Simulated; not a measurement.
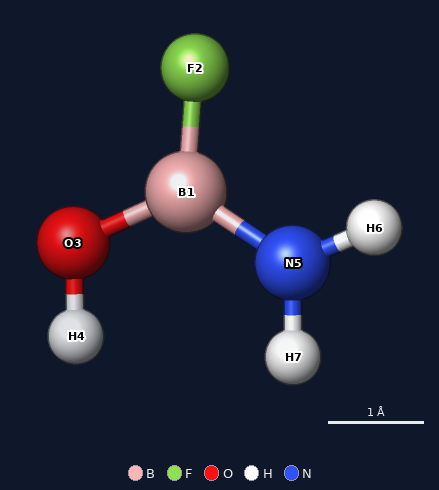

Fig. 1: The starting structure (ball-and-stick view, seen at a tilt; atoms are numbered from 1 in the order of the input).

## Molecular dynamics of BNH3OF (part 1 of 4)

System: BNH3OF.
Method: RKS PBE0/def2-SVP.

It belongs to a series of runs on one base structure; here: dynamics from the last frame of an earlier run. Figures and captions count atoms from 1; the log counts them from 0 in places.

### The program's output
```
Engine: dft, aarch64-unknown-linux-gnu
Functional definition: PBE0
  parameter a = 0.25
  parameter kappa = 0.804
  parameter beta = 0.06672455060314922
  exchange = (1 - a)*pbe_x(kappa = kappa, mu = beta*pi^2/3) + a*exact_x
  correlation = pbe_c(beta = beta)
768 factors; integrals over basis functions are off by at most 5.3e-4 eV
mean field evaluation 1: about -6963.5932 eV, gradient 6.3e1 eV
mean field evaluation 2: about -6960.2816 eV, gradient 7.5e1 eV
mean field evaluation 4: about -6970.5917 eV, gradient 2.2e0 eV
mean field evaluation 8: about -6970.5995 eV, gradient 4.3e-2 eV
mean field -6970.59946192 eV, -256.1648053835 hartree, gradient 1.9e-5 eV, S^2 0.000000; 0 other end points of the search recorded, 0 dependent functions left out
the calculation of the forces begins
reference -6970.59948230 eV, -256.1648061326 hartree; 16, 16 occupied and 55, 55 virtual orbitals, 768 factors
md step     0: t =     0.00 fs  T =   300.0 K  F+E_penalty+E_count = -6970.59946192 eV  E_kin = 0.193890 eV  conserved = -6970.40557192 eV  (23 SCF iters)
these checks for a lower state are left out or cut short: starts, cluster_reference, orbital_swaps, neighbouring_geometries, increment
768 factors; integrals over basis functions are off by at most 5.6e-4 eV
mean field evaluation 16: about -6970.6353 eV, gradient 2.2e-3 eV
mean field -6970.63508402 eV, -256.1661144716 hartree, gradient 3.2e-5 eV, S^2 0.000000; 0 other end points of the search recorded, 0 dependent functions left out
the calculation of the forces begins
reference -6970.63510446 eV, -256.1661152226 hartree; 16, 16 occupied and 55, 55 virtual orbitals, 768 factors
md step     1: t =     0.50 fs  T =   353.6 K  F+E_penalty+E_count = -6970.63508402 eV  E_kin = 0.228561 eV  conserved = -6970.40652343 eV  (24 SCF iters)
[... from here on the SCF iterations and repeated set-up lines of each step are left out, up to the last step ...]
md step     2: t =     1.00 fs  T =   391.2 K  F+E_penalty+E_count = -6970.65992542 eV  E_kin = 0.252810 eV  conserved = -6970.40711531 eV  (24 SCF iters)
md step     3: t =     1.50 fs  T =   398.3 K  F+E_penalty+E_count = -6970.66455088 eV  E_kin = 0.257448 eV  conserved = -6970.40710268 eV  (24 SCF iters)
md step     4: t =     2.00 fs  T =   375.0 K  F+E_penalty+E_count = -6970.64890126 eV  E_kin = 0.242371 eV  conserved = -6970.40653012 eV  (24 SCF iters)
md step     5: t =     2.50 fs  T =   334.3 K  F+E_penalty+E_count = -6970.62170621 eV  E_kin = 0.216029 eV  conserved = -6970.40567677 eV  (24 SCF iters)
md step     6: t =     3.00 fs  T =   295.8 K  F+E_penalty+E_count = -6970.59611910 eV  E_kin = 0.191171 eV  conserved = -6970.40494826 eV  (25 SCF iters)
md step     7: t =     3.50 fs  T =   276.5 K  F+E_penalty+E_count = -6970.58339906 eV  E_kin = 0.178711 eV  conserved = -6970.40468831 eV  (25 SCF iters)
md step     8: t =     4.00 fs  T =   282.6 K  F+E_penalty+E_count = -6970.58760708 eV  E_kin = 0.182623 eV  conserved = -6970.40498426 eV  (24 SCF iters)
md step     9: t =     4.50 fs  T =   307.2 K  F+E_penalty+E_count = -6970.60420595 eV  E_kin = 0.198567 eV  conserved = -6970.40563906 eV  (25 SCF iters)
md step    10: t =     5.00 fs  T =   335.2 K  F+E_penalty+E_count = -6970.62299283 eV  E_kin = 0.216658 eV  conserved = -6970.40633496 eV  (24 SCF iters)
md step    11: t =     5.50 fs  T =   350.0 K  F+E_penalty+E_count = -6970.63303215 eV  E_kin = 0.226228 eV  conserved = -6970.40680388 eV  (25 SCF iters)
md step    12: t =     6.00 fs  T =   340.6 K  F+E_penalty+E_count = -6970.62699202 eV  E_kin = 0.220110 eV  conserved = -6970.40688213 eV  (25 SCF iters)
md step    13: t =     6.50 fs  T =   305.3 K  F+E_penalty+E_count = -6970.60384257 eV  E_kin = 0.197333 eV  conserved = -6970.40650957 eV  (25 SCF iters)
md step    14: t =     7.00 fs  T =   253.7 K  F+E_penalty+E_count = -6970.56971435 eV  E_kin = 0.163937 eV  conserved = -6970.40577738 eV  (25 SCF iters)
md step    15: t =     7.50 fs  T =   203.0 K  F+E_penalty+E_count = -6970.53621908 eV  E_kin = 0.131228 eV  conserved = -6970.40499060 eV  (25 SCF iters)
md step    16: t =     8.00 fs  T =   171.7 K  F+E_penalty+E_count = -6970.51555153 eV  E_kin = 0.110964 eV  conserved = -6970.40458772 eV  (25 SCF iters)
md step    17: t =     8.50 fs  T =   168.6 K  F+E_penalty+E_count = -6970.51382960 eV  E_kin = 0.108972 eV  conserved = -6970.40485711 eV  (25 SCF iters)
md step    18: t =     9.00 fs  T =   187.5 K  F+E_penalty+E_count = -6970.52688499 eV  E_kin = 0.121212 eV  conserved = -6970.40567253 eV  (24 SCF iters)
md step    19: t =     9.50 fs  T =   210.0 K  F+E_penalty+E_count = -6970.54224060 eV  E_kin = 0.135695 eV  conserved = -6970.40654570 eV  (25 SCF iters)
md step    20: t =    10.00 fs  T =   215.8 K  F+E_penalty+E_count = -6970.54646102 eV  E_kin = 0.139494 eV  conserved = -6970.40696707 eV  (24 SCF iters)
md step    21: t =    10.50 fs  T =   195.2 K  F+E_penalty+E_count = -6970.53289262 eV  E_kin = 0.126164 eV  conserved = -6970.40672827 eV  (24 SCF iters)
md step    22: t =    11.00 fs  T =   153.0 K  F+E_penalty+E_count = -6970.50492899 eV  E_kin = 0.098916 eV  conserved = -6970.40601310 eV  (24 SCF iters)
md step    23: t =    11.50 fs  T =   105.3 K  F+E_penalty+E_count = -6970.47331528 eV  E_kin = 0.068066 eV  conserved = -6970.40524924 eV  (25 SCF iters)
md step    24: t =    12.00 fs  T =    69.4 K  F+E_penalty+E_count = -6970.44970196 eV  E_kin = 0.044878 eV  conserved = -6970.40482347 eV  (24 SCF iters)
md step    25: t =    12.50 fs  T =    55.5 K  F+E_penalty+E_count = -6970.44073313 eV  E_kin = 0.035879 eV  conserved = -6970.40485448 eV  (25 SCF iters)
md step    26: t =    13.00 fs  T =    63.2 K  F+E_penalty+E_count = -6970.44606793 eV  E_kin = 0.040868 eV  conserved = -6970.40519952 eV  (25 SCF iters)
md step    27: t =    13.50 fs  T =    84.7 K  F+E_penalty+E_count = -6970.46035673 eV  E_kin = 0.054715 eV  conserved = -6970.40564137 eV  (25 SCF iters)
md step    28: t =    14.00 fs  T =   109.1 K  F+E_penalty+E_count = -6970.47654644 eV  E_kin = 0.070511 eV  conserved = -6970.40603554 eV  (25 SCF iters)
md step    29: t =    14.50 fs  T =   126.9 K  F+E_penalty+E_count = -6970.48830393 eV  E_kin = 0.081995 eV  conserved = -6970.40630877 eV  (25 SCF iters)
md step    30: t =    15.00 fs  T =   131.5 K  F+E_penalty+E_count = -6970.49139445 eV  E_kin = 0.085005 eV  conserved = -6970.40638980 eV  (25 SCF iters)
md step    31: t =    15.50 fs  T =   121.7 K  F+E_penalty+E_count = -6970.48487716 eV  E_kin = 0.078681 eV  conserved = -6970.40619592 eV  (25 SCF iters)
md step    32: t =    16.00 fs  T =   102.9 K  F+E_penalty+E_count = -6970.47223830 eV  E_kin = 0.066517 eV  conserved = -6970.40572086 eV  (25 SCF iters)
md step    33: t =    16.50 fs  T =    86.7 K  F+E_penalty+E_count = -6970.46119442 eV  E_kin = 0.056045 eV  conserved = -6970.40514942 eV  (25 SCF iters)
md step    34: t =    17.00 fs  T =    86.4 K  F+E_penalty+E_count = -6970.46064725 eV  E_kin = 0.055811 eV  conserved = -6970.40483581 eV  (25 SCF iters)
md step    35: t =    17.50 fs  T =   108.7 K  F+E_penalty+E_count = -6970.47533670 eV  E_kin = 0.070279 eV  conserved = -6970.40505817 eV  (25 SCF iters)
md step    36: t =    18.00 fs  T =   148.7 K  F+E_penalty+E_count = -6970.50184667 eV  E_kin = 0.096113 eV  conserved = -6970.40573364 eV  (25 SCF iters)
md step    37: t =    18.50 fs  T =   191.1 K  F+E_penalty+E_count = -6970.52995741 eV  E_kin = 0.123530 eV  conserved = -6970.40642703 eV  (25 SCF iters)
md step    38: t =    19.00 fs  T =   220.3 K  F+E_penalty+E_count = -6970.54909896 eV  E_kin = 0.142400 eV  conserved = -6970.40669940 eV  (24 SCF iters)
md step    39: t =    19.50 fs  T =   229.6 K  F+E_penalty+E_count = -6970.55487225 eV  E_kin = 0.148418 eV  conserved = -6970.40645428 eV  (24 SCF iters)
md step    40: t =    20.00 fs  T =   223.8 K  F+E_penalty+E_count = -6970.55061044 eV  E_kin = 0.144654 eV  conserved = -6970.40595601 eV  (24 SCF iters)
md step    41: t =    20.50 fs  T =   213.6 K  F+E_penalty+E_count = -6970.54361699 eV  E_kin = 0.138067 eV  conserved = -6970.40554985 eV  (25 SCF iters)
md step    42: t =    21.00 fs  T =   208.4 K  F+E_penalty+E_count = -6970.54006940 eV  E_kin = 0.134682 eV  conserved = -6970.40538725 eV  (25 SCF iters)
md step    43: t =    21.50 fs  T =   212.3 K  F+E_penalty+E_count = -6970.54258677 eV  E_kin = 0.137181 eV  conserved = -6970.40540563 eV  (25 SCF iters)
md step    44: t =    22.00 fs  T =   225.0 K  F+E_penalty+E_count = -6970.55093079 eV  E_kin = 0.145436 eV  conserved = -6970.40549467 eV  (25 SCF iters)
md step    45: t =    22.50 fs  T =   244.4 K  F+E_penalty+E_count = -6970.56357512 eV  E_kin = 0.157954 eV  conserved = -6970.40562110 eV  (24 SCF iters)
md step    46: t =    23.00 fs  T =   266.9 K  F+E_penalty+E_count = -6970.57830517 eV  E_kin = 0.172493 eV  conserved = -6970.40581258 eV  (25 SCF iters)
md step    47: t =    23.50 fs  T =   287.6 K  F+E_penalty+E_count = -6970.59197285 eV  E_kin = 0.185903 eV  conserved = -6970.40606995 eV  (25 SCF iters)
md step    48: t =    24.00 fs  T =   300.7 K  F+E_penalty+E_count = -6970.60062823 eV  E_kin = 0.194321 eV  conserved = -6970.40630687 eV  (24 SCF iters)
md step    49: t =    24.50 fs  T =   301.0 K  F+E_penalty+E_count = -6970.60089069 eV  E_kin = 0.194521 eV  conserved = -6970.40636979 eV  (25 SCF iters)
md step    50: t =    25.00 fs  T =   287.9 K  F+E_penalty+E_count = -6970.59221357 eV  E_kin = 0.186068 eV  conserved = -6970.40614592 eV  (24 SCF iters)
md step    51: t =    25.50 fs  T =   267.2 K  F+E_penalty+E_count = -6970.57840634 eV  E_kin = 0.172704 eV  conserved = -6970.40570220 eV  (24 SCF iters)
md step    52: t =    26.00 fs  T =   249.3 K  F+E_penalty+E_count = -6970.56644379 eV  E_kin = 0.161130 eV  conserved = -6970.40531334 eV  (24 SCF iters)
md step    53: t =    26.50 fs  T =   243.0 K  F+E_penalty+E_count = -6970.56232617 eV  E_kin = 0.157059 eV  conserved = -6970.40526763 eV  (24 SCF iters)
md step    54: t =    27.00 fs  T =   249.6 K  F+E_penalty+E_count = -6970.56688894 eV  E_kin = 0.161300 eV  conserved = -6970.40558874 eV  (24 SCF iters)
md step    55: t =    27.50 fs  T =   262.2 K  F+E_penalty+E_count = -6970.57546213 eV  E_kin = 0.169458 eV  conserved = -6970.40600391 eV  (25 SCF iters)
md step    56: t =    28.00 fs  T =   271.6 K  F+E_penalty+E_count = -6970.58175833 eV  E_kin = 0.175529 eV  conserved = -6970.40622937 eV  (25 SCF iters)
md step    57: t =    28.50 fs  T =   272.0 K  F+E_penalty+E_count = -6970.58202650 eV  E_kin = 0.175809 eV  conserved = -6970.40621728 eV  (25 SCF iters)
md step    58: t =    29.00 fs  T =   262.9 K  F+E_penalty+E_count = -6970.57597727 eV  E_kin = 0.169887 eV  conserved = -6970.40609060 eV  (24 SCF iters)
md step    59: t =    29.50 fs  T =   246.5 K  F+E_penalty+E_count = -6970.56522066 eV  E_kin = 0.159285 eV  conserved = -6970.40593544 eV  (25 SCF iters)
md step    60: t =    30.00 fs  T =   226.3 K  F+E_penalty+E_count = -6970.55203029 eV  E_kin = 0.146288 eV  conserved = -6970.40574205 eV  (25 SCF iters)
md step    61: t =    30.50 fs  T =   207.1 K  F+E_penalty+E_count = -6970.53934835 eV  E_kin = 0.133844 eV  conserved = -6970.40550448 eV  (25 SCF iters)
md step    62: t =    31.00 fs  T =   194.1 K  F+E_penalty+E_count = -6970.53075625 eV  E_kin = 0.125462 eV  conserved = -6970.40529392 eV  (25 SCF iters)
md step    63: t =    31.50 fs  T =   192.1 K  F+E_penalty+E_count = -6970.52937219 eV  E_kin = 0.124145 eV  conserved = -6970.40522736 eV  (24 SCF iters)
md step    64: t =    32.00 fs  T =   202.2 K  F+E_penalty+E_count = -6970.53609908 eV  E_kin = 0.130713 eV  conserved = -6970.40538596 eV  (23 SCF iters)
md step    65: t =    32.50 fs  T =   220.8 K  F+E_penalty+E_count = -6970.54843623 eV  E_kin = 0.142687 eV  conserved = -6970.40574958 eV  (25 SCF iters)
md step    66: t =    33.00 fs  T =   239.3 K  F+E_penalty+E_count = -6970.56085817 eV  E_kin = 0.154681 eV  conserved = -6970.40617708 eV  (25 SCF iters)
md step    67: t =    33.50 fs  T =   248.5 K  F+E_penalty+E_count = -6970.56704108 eV  E_kin = 0.160594 eV  conserved = -6970.40644705 eV  (25 SCF iters)
md step    68: t =    34.00 fs  T =   242.7 K  F+E_penalty+E_count = -6970.56323575 eV  E_kin = 0.156864 eV  conserved = -6970.40637200 eV  (25 SCF iters)
md step    69: t =    34.50 fs  T =   224.4 K  F+E_penalty+E_count = -6970.55099612 eV  E_kin = 0.145047 eV  conserved = -6970.40594927 eV  (25 SCF iters)
md step    70: t =    35.00 fs  T =   203.7 K  F+E_penalty+E_count = -6970.53705921 eV  E_kin = 0.131639 eV  conserved = -6970.40541988 eV  (25 SCF iters)
md step    71: t =    35.50 fs  T =   192.7 K  F+E_penalty+E_count = -6970.52965562 eV  E_kin = 0.124540 eV  conserved = -6970.40511590 eV  (25 SCF iters)
md step    72: t =    36.00 fs  T =   198.6 K  F+E_penalty+E_count = -6970.53354812 eV  E_kin = 0.128348 eV  conserved = -6970.40520058 eV  (24 SCF iters)
md step    73: t =    36.50 fs  T =   219.6 K  F+E_penalty+E_count = -6970.54751240 eV  E_kin = 0.141932 eV  conserved = -6970.40558006 eV  (23 SCF iters)
md step    74: t =    37.00 fs  T =   246.9 K  F+E_penalty+E_count = -6970.56559888 eV  E_kin = 0.159555 eV  conserved = -6970.40604373 eV  (24 SCF iters)
md step    75: t =    37.50 fs  T =   269.1 K  F+E_penalty+E_count = -6970.58032708 eV  E_kin = 0.173922 eV  conserved = -6970.40640465 eV  (24 SCF iters)
md step    76: t =    38.00 fs  T =   277.3 K  F+E_penalty+E_count = -6970.58573867 eV  E_kin = 0.179211 eV  conserved = -6970.40652748 eV  (24 SCF iters)
md step    77: t =    38.50 fs  T =   268.1 K  F+E_penalty+E_count = -6970.57963835 eV  E_kin = 0.173289 eV  conserved = -6970.40634927 eV  (23 SCF iters)
md step    78: t =    39.00 fs  T =   245.5 K  F+E_penalty+E_count = -6970.56459580 eV  E_kin = 0.158671 eV  conserved = -6970.40592489 eV  (24 SCF iters)
md step    79: t =    39.50 fs  T =   219.2 K  F+E_penalty+E_count = -6970.54708441 eV  E_kin = 0.141663 eV  conserved = -6970.40542133 eV  (25 SCF iters)
md step    80: t =    40.00 fs  T =   200.9 K  F+E_penalty+E_count = -6970.53488010 eV  E_kin = 0.129836 eV  conserved = -6970.40504387 eV  (25 SCF iters)
md step    81: t =    40.50 fs  T =   199.4 K  F+E_penalty+E_count = -6970.53383802 eV  E_kin = 0.128886 eV  conserved = -6970.40495163 eV  (25 SCF iters)
md step    82: t =    41.00 fs  T =   216.9 K  F+E_penalty+E_count = -6970.54537135 eV  E_kin = 0.140168 eV  conserved = -6970.40520383 eV  (25 SCF iters)
md step    83: t =    41.50 fs  T =   247.2 K  F+E_penalty+E_count = -6970.56552442 eV  E_kin = 0.159788 eV  conserved = -6970.40573631 eV  (25 SCF iters)
md step    84: t =    42.00 fs  T =   278.0 K  F+E_penalty+E_count = -6970.58603973 eV  E_kin = 0.179678 eV  conserved = -6970.40636123 eV  (25 SCF iters)
md step    85: t =    42.50 fs  T =   294.9 K  F+E_penalty+E_count = -6970.59738983 eV  E_kin = 0.190588 eV  conserved = -6970.40680183 eV  (25 SCF iters)
md step    86: t =    43.00 fs  T =   288.3 K  F+E_penalty+E_count = -6970.59310362 eV  E_kin = 0.186305 eV  conserved = -6970.40679845 eV  (25 SCF iters)
md step    87: t =    43.50 fs  T =   259.0 K  F+E_penalty+E_count = -6970.57367103 eV  E_kin = 0.167397 eV  conserved = -6970.40627414 eV  (25 SCF iters)
md step    88: t =    44.00 fs  T =   219.8 K  F+E_penalty+E_count = -6970.54751689 eV  E_kin = 0.142058 eV  conserved = -6970.40545901 eV  (25 SCF iters)
md step    89: t =    44.50 fs  T =   189.6 K  F+E_penalty+E_count = -6970.52733175 eV  E_kin = 0.122517 eV  conserved = -6970.40481523 eV  (25 SCF iters)
md step    90: t =    45.00 fs  T =   183.0 K  F+E_penalty+E_count = -6970.52302932 eV  E_kin = 0.118285 eV  conserved = -6970.40474455 eV  (24 SCF iters)
md step    91: t =    45.50 fs  T =   201.8 K  F+E_penalty+E_count = -6970.53569696 eV  E_kin = 0.130401 eV  conserved = -6970.40529562 eV  (25 SCF iters)
md step    92: t =    46.00 fs  T =   233.2 K  F+E_penalty+E_count = -6970.55683894 eV  E_kin = 0.150711 eV  conserved = -6970.40612798 eV  (25 SCF iters)
md step    93: t =    46.50 fs  T =   258.0 K  F+E_penalty+E_count = -6970.57347803 eV  E_kin = 0.166720 eV  conserved = -6970.40675783 eV  (25 SCF iters)
md step    94: t =    47.00 fs  T =   260.9 K  F+E_penalty+E_count = -6970.57551943 eV  E_kin = 0.168647 eV  conserved = -6970.40687201 eV  (25 SCF iters)
md step    95: t =    47.50 fs  T =   238.6 K  F+E_penalty+E_count = -6970.56069227 eV  E_kin = 0.154223 eV  conserved = -6970.40646938 eV  (25 SCF iters)
md step    96: t =    48.00 fs  T =   199.6 K  F+E_penalty+E_count = -6970.53479993 eV  E_kin = 0.129016 eV  conserved = -6970.40578404 eV  (25 SCF iters)
md step    97: t =    48.50 fs  T =   159.6 K  F+E_penalty+E_count = -6970.50825638 eV  E_kin = 0.103138 eV  conserved = -6970.40511839 eV  (25 SCF iters)
md step    98: t =    49.00 fs  T =   134.1 K  F+E_penalty+E_count = -6970.49138068 eV  E_kin = 0.086665 eV  conserved = -6970.40471569 eV  (24 SCF iters)
md step    99: t =    49.50 fs  T =   132.7 K  F+E_penalty+E_count = -6970.49047678 eV  E_kin = 0.085768 eV  conserved = -6970.40470846 eV  (25 SCF iters)
md step   100: t =    50.00 fs  T =   155.6 K  F+E_penalty+E_count = -6970.50565185 eV  E_kin = 0.100544 eV  conserved = -6970.40510752 eV  (25 SCF iters)
md step   101: t =    50.50 fs  T =   193.2 K  F+E_penalty+E_count = -6970.53064605 eV  E_kin = 0.124848 eV  conserved = -6970.40579808 eV  (25 SCF iters)
md step   102: t =    51.00 fs  T =   229.3 K  F+E_penalty+E_count = -6970.55474574 eV  E_kin = 0.148207 eV  conserved = -6970.40653865 eV  (25 SCF iters)
md step   103: t =    51.50 fs  T =   247.1 K  F+E_penalty+E_count = -6970.56670063 eV  E_kin = 0.159703 eV  conserved = -6970.40699729 eV  (25 SCF iters)
md step   104: t =    52.00 fs  T =   236.8 K  F+E_penalty+E_count = -6970.55991383 eV  E_kin = 0.153037 eV  conserved = -6970.40687689 eV  (25 SCF iters)
md step   105: t =    52.50 fs  T =   202.2 K  F+E_penalty+E_count = -6970.53684241 eV  E_kin = 0.130714 eV  conserved = -6970.40612881 eV  (25 SCF iters)
md step   106: t =    53.00 fs  T =   161.4 K  F+E_penalty+E_count = -6970.50940874 eV  E_kin = 0.104297 eV  conserved = -6970.40511172 eV  (25 SCF iters)
md step   107: t =    53.50 fs  T =   137.5 K  F+E_penalty+E_count = -6970.49331556 eV  E_kin = 0.088858 eV  conserved = -6970.40445733 eV  (25 SCF iters)
md step   108: t =    54.00 fs  T =   145.3 K  F+E_penalty+E_count = -6970.49853757 eV  E_kin = 0.093922 eV  conserved = -6970.40461517 eV  (24 SCF iters)
md step   109: t =    54.50 fs  T =   181.4 K  F+E_penalty+E_count = -6970.52267907 eV  E_kin = 0.117207 eV  conserved = -6970.40547173 eV  (25 SCF iters)
md step   110: t =    55.00 fs  T =   226.2 K  F+E_penalty+E_count = -6970.55262970 eV  E_kin = 0.146172 eV  conserved = -6970.40645759 eV  (25 SCF iters)
md step   111: t =    55.50 fs  T =   256.9 K  F+E_penalty+E_count = -6970.57301769 eV  E_kin = 0.166005 eV  conserved = -6970.40701255 eV  (25 SCF iters)
md step   112: t =    56.00 fs  T =   259.7 K  F+E_penalty+E_count = -6970.57477360 eV  E_kin = 0.167844 eV  conserved = -6970.40693002 eV  (25 SCF iters)
md step   113: t =    56.50 fs  T =   235.5 K  F+E_penalty+E_count = -6970.55858769 eV  E_kin = 0.152229 eV  conserved = -6970.40635896 eV  (25 SCF iters)
md step   114: t =    57.00 fs  T =   197.0 K  F+E_penalty+E_count = -6970.53291294 eV  E_kin = 0.127301 eV  conserved = -6970.40561221 eV  (25 SCF iters)
md step   115: t =    57.50 fs  T =   161.3 K  F+E_penalty+E_count = -6970.50921766 eV  E_kin = 0.104228 eV  conserved = -6970.40498935 eV  (25 SCF iters)
md step   116: t =    58.00 fs  T =   143.2 K  F+E_penalty+E_count = -6970.49722910 eV  E_kin = 0.092538 eV  conserved = -6970.40469137 eV  (25 SCF iters)
md step   117: t =    58.50 fs  T =   149.8 K  F+E_penalty+E_count = -6970.50163716 eV  E_kin = 0.096835 eV  conserved = -6970.40480221 eV  (25 SCF iters)
md step   118: t =    59.00 fs  T =   178.6 K  F+E_penalty+E_count = -6970.52069566 eV  E_kin = 0.115406 eV  conserved = -6970.40528933 eV  (24 SCF iters)
md step   119: t =    59.50 fs  T =   217.8 K  F+E_penalty+E_count = -6970.54677584 eV  E_kin = 0.140775 eV  conserved = -6970.40600046 eV  (25 SCF iters)
md step   120: t =    60.00 fs  T =   251.0 K  F+E_penalty+E_count = -6970.56888022 eV  E_kin = 0.162208 eV  conserved = -6970.40667220 eV  (25 SCF iters)
md step   121: t =    60.50 fs  T =   262.9 K  F+E_penalty+E_count = -6970.57688070 eV  E_kin = 0.169894 eV  conserved = -6970.40698681 eV  (25 SCF iters)
md step   122: t =    61.00 fs  T =   247.1 K  F+E_penalty+E_count = -6970.56642747 eV  E_kin = 0.159709 eV  conserved = -6970.40671856 eV  (24 SCF iters)
md step   123: t =    61.50 fs  T =   210.9 K  F+E_penalty+E_count = -6970.54221308 eV  E_kin = 0.136288 eV  conserved = -6970.40592520 eV  (25 SCF iters)
md step   124: t =    62.00 fs  T =   172.9 K  F+E_penalty+E_count = -6970.51679740 eV  E_kin = 0.111777 eV  conserved = -6970.40502073 eV  (25 SCF iters)
md step   125: t =    62.50 fs  T =   154.1 K  F+E_penalty+E_count = -6970.50416264 eV  E_kin = 0.099600 eV  conserved = -6970.40456253 eV  (25 SCF iters)
```

Run time: the PBE0/def2-SVP dynamics run behind this (7 atoms in its input) took 6.7 min (wall time) on one thread of Arm Neoverse V2, with a peak memory of 0.12 GiB. Command: `dft run input.yaml --threads 1 --pin off --max-ram 2048MiB --backend cpu --events-out ev --progress --plain --runs-dir out`. The host was shared with other jobs. The program was a development build.
